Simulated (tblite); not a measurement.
C4H12B4: saddle-point search

- system: C4H12B4 (nido-2,3-C2B4H8 (Et for H, site d on B))
- method: GFN2-xTB saddle search (eigenvector following) and harmonic vibrations, gas phase (tblite 0.8.0)

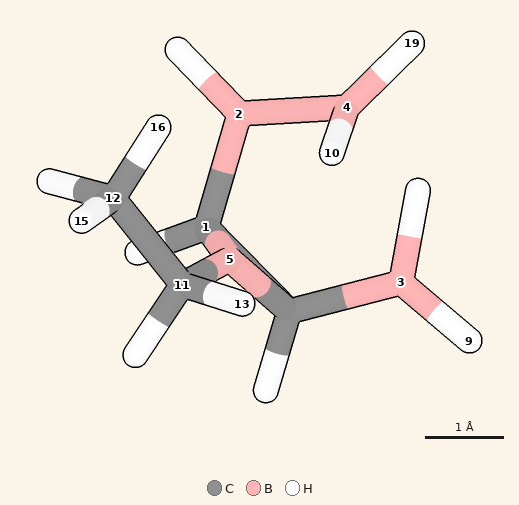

Fig. 1: The input geometry (stick view, seen at a tilt; atoms are numbered from 1 in the order of the input).

## Results in brief

```csv
quantity,value
outcome,converged
total energy,−530.8815 eV
point group,C1
hardware,"1 CPU thread, shared host"
wall time,3.4 s
peak memory,0.19 GiB
```

## Input file
```
{"job": {"xc": "GFN2-xTB", "basis": "xTB", "kind": "saddle"}, "charge": 0, "multiplicity": 1}
C     -1.137711    -0.791820    -0.813585
B     -1.854602     0.425674    -0.204920
B      0.297682     0.867287    -2.275353
B     -0.897748     1.770033    -0.323268
B      0.245800    -0.455373    -0.179315
C      0.041850    -0.516084    -1.762935
H     -1.540241    -1.798082    -0.840565
H     -2.804173     0.209307     0.455570
H      1.154001     1.172606    -3.008864
H      0.162642     1.516926     0.203204
C      1.278284    -0.800223     0.950334
C      0.702591    -0.731188     2.370818
H      2.165874    -0.163469     0.898242
H      1.635266    -1.819161     0.767725
H      1.457502    -0.997904     3.109885
H      0.343255     0.274836     2.575610
H     -0.141621    -1.408625     2.473166
H      0.455580    -1.390075    -2.259770
H     -1.126406     2.925753    -0.301739
H     -0.437824     1.709580    -1.834239
```

The first line tells a small driver script what to run in tblite; the rest is the geometry in Å.

Launch command:
```bash
OMP_NUM_THREADS=1 python <driver script> task.json out
```

## Output
```
step      E/eV     max force
  0    -530.88077   0.1010
  1    -530.88090   0.0799
  2    -530.88135   0.0072
  3    -530.87993   0.1880
  4    -530.88133   0.0462
  5    -530.88144   0.0099
  6    -530.88149   0.0046
  7    -530.88151   0.0042
  8    -530.88151   0.0000
lowest wavenumbers (cm-1): -361.6 56.6 96.8 136.9 186.7 207.2
```

## Trajectory as extended XYZ (Å, eV, eV/Å), 9 frames, from step=0 to step=8
```
20
Properties=species:S:1:pos:R:3:forces:R:3 step=0 energy=-530.88077
C    -1.1377   -0.7918   -0.8136   -0.0100   0.0060   0.0270
B    -1.8546    0.4257   -0.2049    0.0480  -0.0630  -0.0550
B     0.2977    0.8673   -2.2754    0.0170  -0.0240  -0.0300
B    -0.8977    1.7700   -0.3233   -0.0110   0.0260   0.0410
B     0.2458   -0.4554   -0.1793    0.0120  -0.1000  -0.0080
C     0.0418   -0.5161   -1.7629   -0.0200  -0.0350   0.0470
H    -1.5402   -1.7981   -0.8406   -0.0140   0.0600  -0.0200
H    -2.8042    0.2093    0.4556    0.0240   0.0370   0.0210
H     1.1540    1.1726   -3.0089    0.0230   0.0260  -0.0140
H     0.1626    1.5169    0.2032   -0.0380   0.0270  -0.0020
C     1.2783   -0.8002    0.9503    0.0190  -0.0120  -0.0220
C     0.7026   -0.7312    2.3708   -0.0140   0.0090  -0.0410
H     2.1659   -0.1635    0.8982    0.0100  -0.0090   0.0250
H     1.6353   -1.8192    0.7677    0.0110  -0.0260   0.0240
H     1.4575   -0.9979    3.1099   -0.0440   0.0310  -0.0290
H     0.3433    0.2748    2.5756    0.0430   0.0050   0.0510
H    -0.1416   -1.4086    2.4732    0.0230  -0.0240   0.0010
H     0.4556   -1.3901   -2.2598   -0.0130   0.0150   0.0250
H    -1.1264    2.9258   -0.3017   -0.0620  -0.0020  -0.0150
H    -0.4378    1.7096   -1.8342   -0.0030   0.0540  -0.0230
20
Properties=species:S:1:pos:R:3:forces:R:3 step=1 energy=-530.88090
C    -1.1357   -0.7930   -0.8240   -0.0010   0.0010   0.0070
B    -1.8754    0.4131   -0.2275    0.0140  -0.0230  -0.0120
B     0.3044    0.8802   -2.2613    0.0130  -0.0040  -0.0120
B    -0.9283    1.7596   -0.3465   -0.0030   0.0220   0.0080
B     0.2403   -0.4300   -0.1733    0.0090  -0.0140   0.0060
C     0.0444   -0.5069   -1.7618   -0.0030  -0.0110   0.0050
H    -1.5240   -1.8039   -0.8503   -0.0020   0.0180  -0.0060
H    -2.8132    0.1947    0.4488    0.0080   0.0100   0.0020
H     1.1815    1.2048   -2.9640   -0.0100   0.0020   0.0070
H     0.1255    1.4630    0.1871   -0.0090  -0.0020  -0.0010
C     1.2739   -0.8162    0.9463    0.0260  -0.0150  -0.0050
C     0.7213   -0.7080    2.3739   -0.0270   0.0220   0.0050
H     2.1933   -0.2246    0.8811   -0.0380  -0.0280   0.0080
H     1.5765   -1.8560    0.7717   -0.0080   0.0410   0.0190
H     1.4702   -1.0190    3.1018   -0.0430   0.0160  -0.0220
H     0.4311    0.3203    2.5903    0.0320  -0.0730  -0.0060
H    -0.1608   -1.3361    2.4900    0.0590   0.0320  -0.0030
H     0.4743   -1.3783   -2.2480   -0.0060   0.0070   0.0080
H    -1.1438    2.9170   -0.2927   -0.0140  -0.0120  -0.0030
H    -0.4554    1.7192   -1.8416    0.0030   0.0110  -0.0050
20
Properties=species:S:1:pos:R:3:forces:R:3 step=2 energy=-530.88135
C    -1.1370   -0.7916   -0.8250    0.0000   0.0000   0.0000
B    -1.8815    0.4139   -0.2350    0.0020  -0.0040   0.0000
B     0.3082    0.8811   -2.2575    0.0030  -0.0010  -0.0020
B    -0.9357    1.7600   -0.3546    0.0040   0.0060   0.0000
B     0.2376   -0.4257   -0.1707    0.0000   0.0050   0.0030
C     0.0439   -0.5059   -1.7604    0.0010   0.0000  -0.0020
H    -1.5248   -1.8021   -0.8518    0.0000   0.0000  -0.0010
H    -2.8171    0.1981    0.4449    0.0010   0.0000  -0.0010
H     1.1891    1.2081   -2.9537   -0.0050  -0.0010   0.0030
H     0.1135    1.4495    0.1849   -0.0020  -0.0020  -0.0010
C     1.2730   -0.8184    0.9456    0.0020   0.0020   0.0010
C     0.7273   -0.7069    2.3749    0.0010   0.0000  -0.0060
H     2.1937   -0.2317    0.8775   -0.0030  -0.0020  -0.0010
H     1.5702   -1.8585    0.7724   -0.0020   0.0040   0.0020
H     1.4770   -1.0173    3.1002    0.0030  -0.0040   0.0020
H     0.4411    0.3196    2.5927    0.0030   0.0030  -0.0010
H    -0.1523   -1.3337    2.4960   -0.0060  -0.0010   0.0010
H     0.4751   -1.3778   -2.2435    0.0000   0.0010   0.0010
H    -1.1474    2.9173   -0.2945   -0.0010  -0.0040   0.0000
H    -0.4538    1.7221   -1.8423    0.0000   0.0000   0.0010
20
Properties=species:S:1:pos:R:3:forces:R:3 step=3 energy=-530.87993
C    -1.1376   -0.8004   -0.8409    0.0090   0.0050   0.0000
B    -1.8895    0.3987   -0.2470    0.0040   0.0170  -0.0070
B     0.3174    0.8899   -2.2454   -0.0130   0.0010   0.0030
B    -0.9504    1.7526   -0.3427    0.0000  -0.0330   0.0090
B     0.2300   -0.4432   -0.1715   -0.0030  -0.0310  -0.0210
C     0.0523   -0.5023   -1.7632   -0.0060   0.0090   0.0140
H    -1.5261   -1.8101   -0.8845    0.0020   0.0000   0.0020
H    -2.8333    0.1757    0.4184   -0.0050  -0.0060   0.0070
H     1.2002    1.2240   -2.9347    0.0110   0.0000  -0.0090
H     0.0920    1.4532    0.2113    0.0020   0.0180  -0.0010
C     1.2652   -0.8376    0.9424    0.0180  -0.0010   0.0330
C     0.7449   -0.6797    2.3785   -0.0730   0.0360   0.0370
H     2.2040   -0.2806    0.8481   -0.0480  -0.0330   0.0160
H     1.5271   -1.8917    0.7865   -0.0110   0.0520   0.0170
H     1.4885   -1.0318    3.0945   -0.0750   0.0310  -0.0310
H     0.5273    0.3703    2.5928    0.0300  -0.1810  -0.0410
H    -0.1758   -1.2511    2.5188    0.1580   0.0960  -0.0210
H     0.4889   -1.3681   -2.2522    0.0030  -0.0020  -0.0020
H    -1.1801    2.9055   -0.2842   -0.0010   0.0220   0.0000
H    -0.4449    1.7270   -1.8250   -0.0030   0.0000  -0.0030
20
Properties=species:S:1:pos:R:3:forces:R:3 step=4 energy=-530.88133
C    -1.1372   -0.7961   -0.8340    0.0000  -0.0010  -0.0010
B    -1.8822    0.4052   -0.2371   -0.0010   0.0010   0.0020
B     0.3106    0.8867   -2.2515    0.0020  -0.0010  -0.0010
B    -0.9373    1.7529   -0.3464   -0.0030   0.0070  -0.0010
B     0.2348   -0.4318   -0.1732    0.0040   0.0030   0.0040
C     0.0461   -0.5037   -1.7640    0.0010   0.0010  -0.0020
H    -1.5242   -1.8067   -0.8679    0.0010  -0.0010   0.0000
H    -2.8193    0.1851    0.4393    0.0000   0.0000   0.0000
H     1.1935    1.2189   -2.9428   -0.0040  -0.0010   0.0020
H     0.1117    1.4429    0.1927    0.0010  -0.0020  -0.0010
C     1.2684   -0.8283    0.9434    0.0060  -0.0070   0.0000
C     0.7315   -0.6902    2.3737    0.0130  -0.0170  -0.0270
H     2.1991   -0.2587    0.8638   -0.0070  -0.0030   0.0020
H     1.5462   -1.8759    0.7820   -0.0010   0.0120   0.0010
H     1.4784   -1.0034    3.0994    0.0260  -0.0110   0.0160
H     0.4631    0.3423    2.5795   -0.0070   0.0450   0.0080
H    -0.1567   -1.3008    2.5069   -0.0340  -0.0180   0.0000
H     0.4799   -1.3721   -2.2508    0.0000   0.0000   0.0000
H    -1.1528    2.9093   -0.2796    0.0020  -0.0060   0.0000
H    -0.4535    1.7245   -1.8336    0.0000   0.0000   0.0000
20
Properties=species:S:1:pos:R:3:forces:R:3 step=5 energy=-530.88144
C    -1.1362   -0.7930   -0.8270    0.0000   0.0000   0.0010
B    -1.8814    0.4112   -0.2356    0.0000  -0.0020   0.0000
B     0.3084    0.8825   -2.2569    0.0000   0.0000   0.0000
B    -0.9372    1.7588   -0.3525    0.0010   0.0000   0.0000
B     0.2374   -0.4274   -0.1709    0.0000   0.0000   0.0000
C     0.0455   -0.5051   -1.7609    0.0000  -0.0010   0.0000
H    -1.5236   -1.8036   -0.8558    0.0000   0.0000   0.0000
H    -2.8175    0.1940    0.4431    0.0000   0.0000   0.0000
H     1.1886    1.2105   -2.9532    0.0000   0.0010  -0.0010
H     0.1120    1.4508    0.1874    0.0000   0.0000   0.0010
C     1.2719   -0.8209    0.9456   -0.0020   0.0030  -0.0020
C     0.7288   -0.7031    2.3750   -0.0030   0.0040   0.0080
H     2.1952   -0.2390    0.8750    0.0040   0.0020  -0.0010
H     1.5637   -1.8626    0.7750    0.0000  -0.0050  -0.0010
H     1.4759   -1.0226    3.0997   -0.0080   0.0020  -0.0050
H     0.4552    0.3272    2.5931    0.0040  -0.0090  -0.0010
H    -0.1585   -1.3194    2.4970    0.0030   0.0040   0.0010
H     0.4779   -1.3761   -2.2447    0.0000   0.0000   0.0000
H    -1.1522    2.9153   -0.2926   -0.0010   0.0010   0.0000
H    -0.4538    1.7227   -1.8408    0.0000   0.0000   0.0000
20
Properties=species:S:1:pos:R:3:forces:R:3 step=6 energy=-530.88149
C    -1.1348   -0.7945   -0.8288    0.0000   0.0000   0.0000
B    -1.8805    0.4080   -0.2348    0.0000   0.0000   0.0000
B     0.3078    0.8843   -2.2570    0.0000   0.0000   0.0000
B    -0.9377    1.7568   -0.3498    0.0000   0.0000   0.0000
B     0.2382   -0.4279   -0.1718    0.0000   0.0000   0.0000
C     0.0469   -0.5041   -1.7619    0.0000   0.0000   0.0000
H    -1.5210   -1.8055   -0.8589    0.0000   0.0000   0.0000
H    -2.8162    0.1888    0.4438    0.0000   0.0000   0.0000
H     1.1870    1.2139   -2.9538    0.0000   0.0000   0.0000
H     0.1124    1.4503    0.1888    0.0000   0.0000   0.0000
C     1.2712   -0.8232    0.9454    0.0000   0.0000   0.0000
C     0.7287   -0.6986    2.3746   -0.0020   0.0010   0.0030
H     2.1979   -0.2467    0.8731    0.0010   0.0000   0.0000
H     1.5570   -1.8673    0.7777    0.0000  -0.0010   0.0000
H     1.4717   -1.0256    3.0998   -0.0030   0.0010  -0.0020
H     0.4663    0.3346    2.5918    0.0020  -0.0040  -0.0010
H    -0.1654   -1.3050    2.4967    0.0020   0.0020   0.0000
H     0.4803   -1.3741   -2.2466    0.0000   0.0000   0.0000
H    -1.1547    2.9129   -0.2888    0.0000   0.0000   0.0000
H    -0.4550    1.7231   -1.8395    0.0000   0.0000   0.0000
20
Properties=species:S:1:pos:R:3:forces:R:3 step=7 energy=-530.88151
C    -1.1342   -0.7964   -0.8320    0.0000   0.0000   0.0000
B    -1.8807    0.4041   -0.2353    0.0000   0.0000   0.0000
B     0.3082    0.8867   -2.2553    0.0000   0.0000   0.0000
B    -0.9389    1.7540   -0.3465    0.0000   0.0000   0.0000
B     0.2379   -0.4302   -0.1729    0.0000   0.0000   0.0000
C     0.0482   -0.5030   -1.7633    0.0000   0.0000   0.0000
H    -1.5197   -1.8076   -0.8648    0.0000   0.0000   0.0000
H    -2.8167    0.1827    0.4422    0.0000   0.0000   0.0000
H     1.1878    1.2185   -2.9507    0.0000   0.0000   0.0000
H     0.1115    1.4478    0.1916    0.0000   0.0000   0.0000
C     1.2697   -0.8272    0.9448    0.0010  -0.0010   0.0010
C     0.7300   -0.6919    2.3742   -0.0020   0.0010   0.0000
H     2.2005   -0.2577    0.8685   -0.0020  -0.0010   0.0010
H     1.5475   -1.8742    0.7816   -0.0010   0.0020   0.0010
H     1.4704   -1.0239    3.0997   -0.0010   0.0000   0.0000
H     0.4786    0.3447    2.5880    0.0010  -0.0040  -0.0010
H    -0.1701   -1.2886    2.4996    0.0030   0.0020  -0.0010
H     0.4827   -1.3715   -2.2496    0.0000   0.0000   0.0000
H    -1.1573    2.9097   -0.2832    0.0000   0.0000   0.0000
H    -0.4555    1.7240   -1.8365    0.0000   0.0000   0.0000
20
Properties=species:S:1:pos:R:3:forces:R:3 step=8 energy=-530.88151
C    -1.1342   -0.7964   -0.8320    0.0000   0.0000   0.0000
B    -1.8807    0.4041   -0.2353    0.0000   0.0000   0.0000
B     0.3082    0.8867   -2.2553    0.0000   0.0000   0.0000
B    -0.9390    1.7539   -0.3464    0.0000   0.0000   0.0000
B     0.2379   -0.4302   -0.1729    0.0000   0.0000   0.0000
C     0.0482   -0.5030   -1.7633    0.0000   0.0000   0.0000
H    -1.5196   -1.8077   -0.8649    0.0000   0.0000   0.0000
H    -2.8167    0.1826    0.4422    0.0000   0.0000   0.0000
H     1.1878    1.2186   -2.9506    0.0000   0.0000   0.0000
H     0.1115    1.4477    0.1916    0.0000   0.0000   0.0000
C     1.2697   -0.8272    0.9448    0.0000   0.0000   0.0000
C     0.7301   -0.6918    2.3742    0.0000   0.0000   0.0000
H     2.2005   -0.2579    0.8685    0.0000   0.0000   0.0000
H     1.5473   -1.8743    0.7817    0.0000   0.0000   0.0000
H     1.4703   -1.0240    3.0997    0.0000   0.0000   0.0000
H     0.4790    0.3448    2.5878    0.0000   0.0000   0.0000
H    -0.1701   -1.2881    2.4995    0.0000   0.0000   0.0000
H     0.4828   -1.3714   -2.2497    0.0000   0.0000   0.0000
H    -1.1574    2.9097   -0.2831    0.0000   0.0000   0.0000
H    -0.4556    1.7240   -1.8365    0.0000   0.0000   0.0000
```

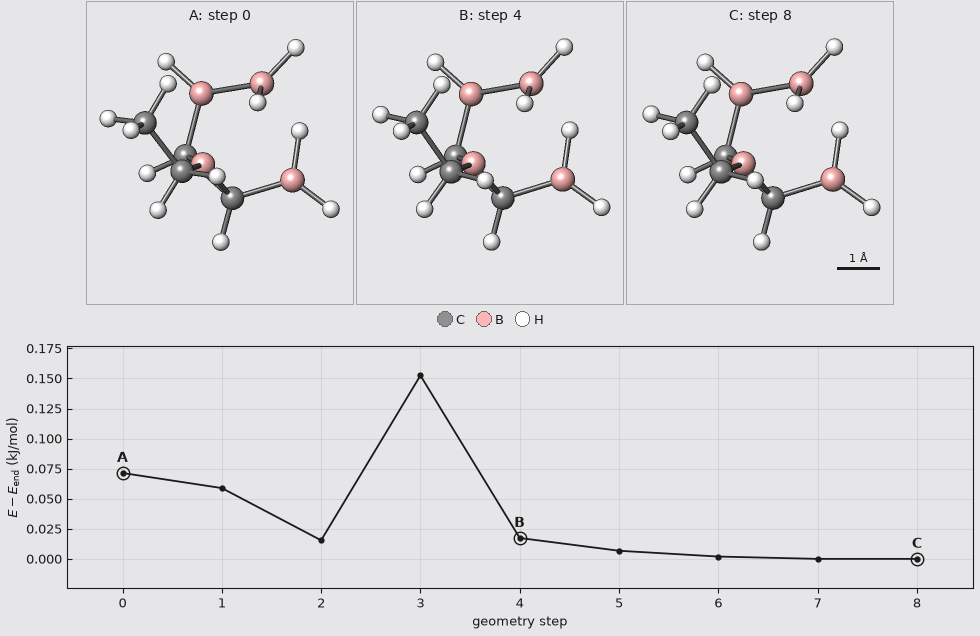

Fig. 2: Frames of the saddle-point search (ball-and-stick view, seen at a tilt) above the curves, on which the letters mark them (steps are counted from 0).

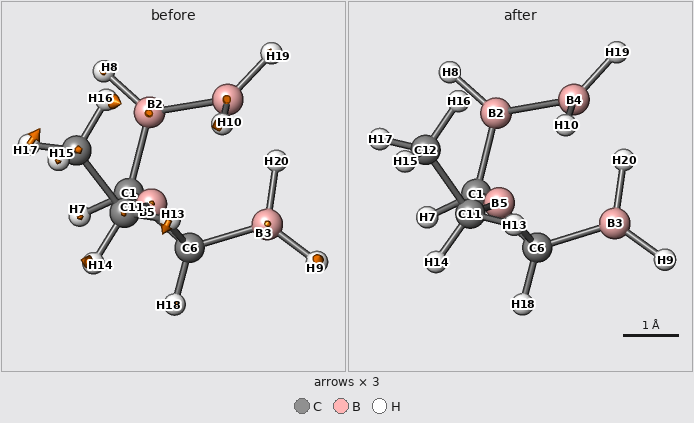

Fig. 3: Before (left) and after (right) the saddle-point search, at one scale (ball-and-stick view, seen at a tilt). The orange arrows give the displacements, magnified 3 times. The largest move after the best rigid fit is that of H16, 0.15 Å. By element the largest moves are H 0.15 Å, B 0.05 Å, C 0.05 Å. Among the contacts that change: B4–H10 1.211 → 1.219 Å, C1–B5 1.559 → 1.566 Å, B3–H20 1.202 → 1.208 Å, C1–C6 1.539 → 1.533 Å. Among the angles that change: B2–B4–H10 107.8° → 104.9°. The energy falls by 0.07 kJ/mol in 8 geometry steps. Largest force component: 0.1 eV/Å at the start, under 0.0001 eV/Å at the end. (Atoms are counted from 1 in the order of the input.)

Hardware used: one thread of Arm Neoverse V2. The machine was shared with other jobs.
